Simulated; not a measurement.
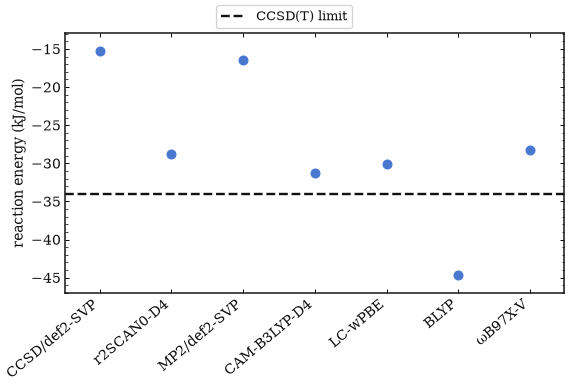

Electronic reaction energy of GeNH₄Cl ([NH2][GeH2][Cl]) + HO ([OH]) [doublet] → GeNH₃Cl ([NH][GeH2][Cl]) [doublet] + H₂O (O) (SMILES in brackets) at several levels (functionals in def2-TZVPP unless a basis is named), isolated molecules at PBE0-D4 triple-zeta geometries, minima by their frequencies, no zero-point or thermal terms. The line is frozen-core CCSD(T) at the basis limit (MP2 extrapolated from triple and quadruple zeta, plus CCSD(T) less MP2 in a smaller set). No dispersion term is added to LC-wPBE and BLYP. The distance of CCSD/def2-SVP and MP2/def2-SVP to the limit includes basis error. The limit lies 4.3 kJ/mol from CCSD(T)/def2-TZVPP, so the line itself is uncertain by a part of that.

> Which level comes closest to the line (CCSD(T) limit), and which misses most?

Closest CAM-B3LYP-D4 (−31.3 kJ/mol), against −34.0 kJ/mol; farthest CCSD/def2-SVP (−15.3 kJ/mol).

> Give the values.

| level | kJ/mol | less CCSD(T) limit |
| --- | --- | --- |
| CCSD/def2-SVP | −15.3 | 18.7 |
| r2SCAN0-D4 | −28.8 | 5.3 |
| MP2/def2-SVP | −16.4 | 17.7 |
| CAM-B3LYP-D4 | −31.3 | 2.8 |
| LC-wPBE | −30.1 | 3.9 |
| BLYP | −44.7 | −10.7 |
| ωB97X-V | −28.2 | 5.8 |
| CCSD(T) limit | −34.0 | 0.0 |

Known limits of this run: no scalar relativity up to krypton; outer-core shells are correlated without core-valence functions, which makes the correlated values less sure.
